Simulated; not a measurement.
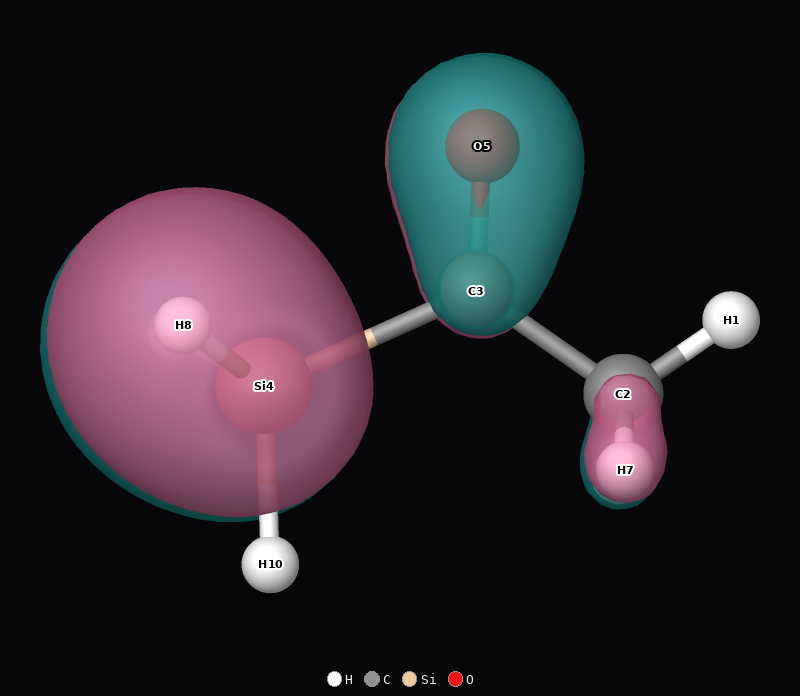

The picture shows: C2H6OSi. The HOMO−1 at ±0.08 Å⁻³ᐟ² (teal and pink are the two phases), seen across its widest extent.

The reactant side of a reaction path; geometry: PBE0-D4/def2-TZVP.

Computed with RKS PBE0-D4/def2-TZVPP.

Input file:

```
crystal:
  periodic: [false, false, false]
  atoms:
    - {symbol: H, position_ang: [-0.406743, 0.690446, -2.287836]}
    - {symbol: C, position_ang: [0.026065, 0.076011, -1.497662]}
    - {symbol: C, position_ang: [-0.421802, 0.554827, -0.147551]}
    - {symbol: Si, position_ang: [0.174285, -0.332537, 1.468823]}
    - {symbol: O, position_ang: [-1.162166, 1.500523, -0.010689]}
    - {symbol: H, position_ang: [-0.263435, -0.971412, -1.631427]}
    - {symbol: H, position_ang: [1.119228, 0.103205, -1.553494]}
    - {symbol: H, position_ang: [0.887465, 0.673570, 2.293893]}
    - {symbol: H, position_ang: [-1.032598, -0.816236, 2.183777]}
    - {symbol: H, position_ang: [1.079702, -1.478395, 1.182167]}
basis:
  gaussian: {orbitals: def2-TZVPP}
hamiltonian: {xc: pbe0, dispersion: d4}
output: {orbitals: {seedname: orbitals}}
```

Command:

```sh
dft run in.yaml --threads 4 --pin off --events-out ev --progress --plain --max-ram 9574MiB
```

### Where does this orbital lie, and at what energy?

Its weight (Hirshfeld) is mainly on Si4 (about 35 %), H8 (about 20 %), H9 (about 20 %) and O5 (about 15 %). Its energy is −9.84 eV.

Run time: the PBE0-D4/def2-TZVPP run behind this (10 atoms in its input) needed 1.4 s of wall time on 4 threads of Arm Neoverse V2. The host was shared, and the program was a development build.
